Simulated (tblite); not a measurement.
**Run report: C6H11F2NSi, frequency calculation**

The run: frequency calculation of C6H11F2NSi. Method and program: GFN2-xTB harmonic vibrations, gas phase (tblite 0.8.0).

It belongs to a series of runs on one base structure; here: H on C replaced by CHF2.

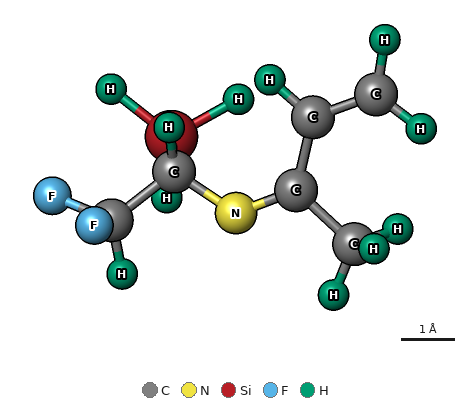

The structure as given in the input (ball-and-stick view, seen at an oblique angle). Bond lengths as drawn: C–C 1.33 to 1.51 Å, C–F 1.36 Å, C–H 1.08 to 1.10 Å, C–N 1.27 to 1.42 Å, C–Si 1.93 Å and H–Si 1.46 Å.

The input:
```
{"job": {"kind": "ir", "xc": "GFN2-xTB", "basis": "xTB"}, "charge": 0, "multiplicity": 1}
C     -2.670610    -0.051043     1.623159
C     -1.463353     0.173848     1.115803
C     -1.025774    -0.222236    -0.222644
C     -2.004457    -0.941843    -1.103090
N      0.125814    -0.016874    -0.723912
C      1.210140     0.624194    -0.070067
Si     2.242676    -0.722103     0.849404
C      2.067983     1.251584    -1.148178
F      3.354277     1.423247    -0.732574
F      1.632604     2.493223    -1.481002
H     -3.447814    -0.554259     1.074347
H     -2.926184     0.265928     2.620807
H     -0.728389     0.682472     1.725572
H     -1.522880    -1.182991    -2.045608
H     -2.871297    -0.312845    -1.296134
H     -2.340432    -1.859797    -0.624972
H      0.922753     1.419193     0.631858
H      2.776098    -1.632958    -0.158371
H      1.287088    -1.408205     1.721528
H      3.290010    -0.056262     1.616209
H      2.082826     0.644670    -2.063200
```

The first line tells a small driver script what to run in tblite; the rest is the geometry in Å.

Machine: 1 CPU thread, shared host.

Command:
```bash
OMP_NUM_THREADS=1 python <driver script> task.json out
```

Output:
```
mode    cm-1     km/mol
  1      27.9      0.34
  2      44.7      1.75
  3      63.9      0.20
  4      96.0      0.25
  5     112.2      1.10
  6     135.5      0.10
  7     165.4      3.09
  8     197.8      0.71
  9     265.1      0.96
 10     302.0      6.17
 11     324.2      5.36
 12     363.7      7.60
 13     371.9     21.68
 14     395.1      8.20
 15     474.1     23.43
 16     543.7     13.80
 17     553.5     36.18
 18     570.3     17.56
 19     605.0     35.69
 20     678.0      7.38
 21     749.7    119.94
 22     760.7     62.96
 23     768.7    170.36
 24     784.0    381.21
 25     820.2      1.03
 26     901.2      7.40
 27     975.0     15.49
 28    1003.7    142.63
 29    1006.0     23.11
 30    1011.9     12.74
 31    1027.5     28.68
 32    1034.5     72.86
 33    1100.7     90.63
 34    1114.5    127.93
 35    1157.9      3.93
 36    1221.6     20.32
 37    1260.3     23.86
 38    1264.5     49.70
 39    1299.8     12.76
 40    1336.0     15.91
 41    1381.0     18.61
 42    1408.3      3.63
 43    1470.1      4.34
 44    1472.6      7.28
 45    1654.0     15.15
 46    1677.4     20.76
 47    2269.6    245.32
 48    2310.1    188.70
 49    2317.6    331.58
 50    2859.8     47.20
 51    2928.8     35.80
 52    3017.9     18.70
 53    3024.6     13.99
 54    3066.1     30.37
 55    3067.8     14.11
 56    3103.7     16.06
 57    3132.7     30.47
```

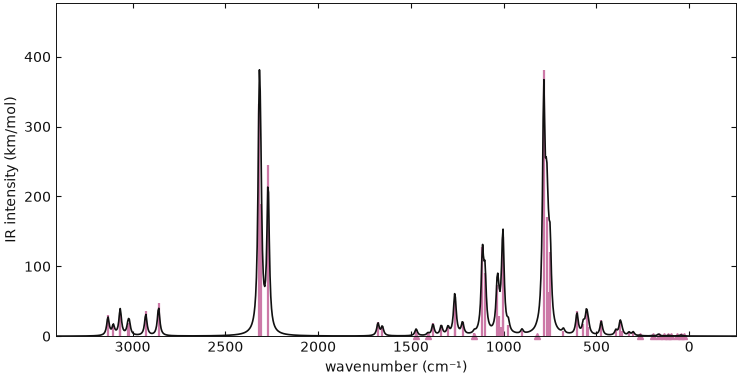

Harmonic infrared spectrum, unscaled: sticks (degenerate modes added up, dark ones marked on the axis) with a Lorentzian envelope of 16 cm⁻¹ full width, scaled to the tallest stick. 57 modes from 28 to 3133 cm⁻¹, none imaginary. The strongest line is at 784 cm⁻¹ (381 km/mol).

Summary:

- outcome: converged
- total energy: −885.3126 eV
- zero-point energy: 95.8530 kcal/mol
- wall time: 0.85 s
- peak memory: 0.18 GiB

Hardware: one thread of Arm Neoverse V2. The machine was shared with other jobs.
